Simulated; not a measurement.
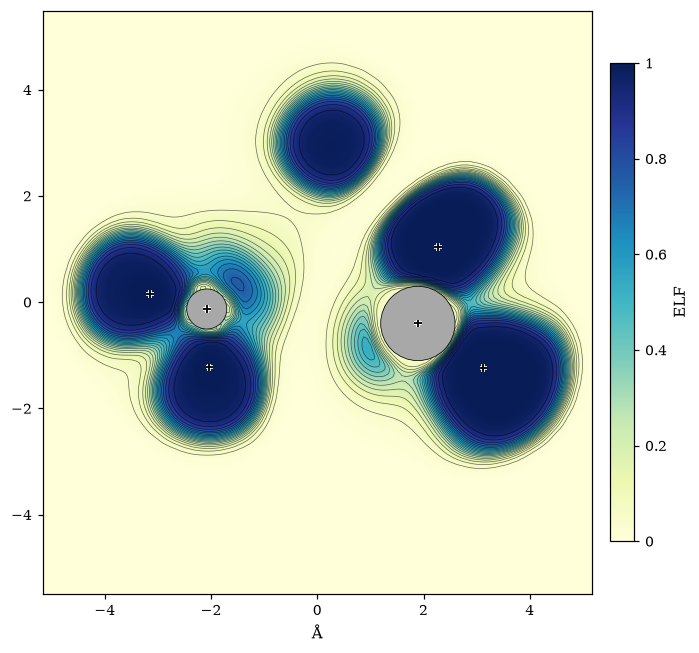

The ELF on a plane through atoms (crosses mark nuclei in the plane; grey discs cover the cores).

These are results of isolated molecule in a Gaussian basis; Kohn-Sham density functional theory, functional PBE0, not measurements.

Candidates:
A. C$_{3}$H$_{7}$ClMgO
B. CH$_{7}$HfNO$_{3}$
C. C$_{2}$H$_{12}$InNSi

Which system is this?

Answer. Candidate C: C$_{2}$H$_{12}$InNSi on the plane of atoms H10, C2 and H12, which holds C, Si and H.

Time and hardware: 3 timed runs behind this needed 6.9 to 14 s of wall time each, on 2 threads of various Arm Neoverse and Intel Xeon processors. Shared hosts; development build.
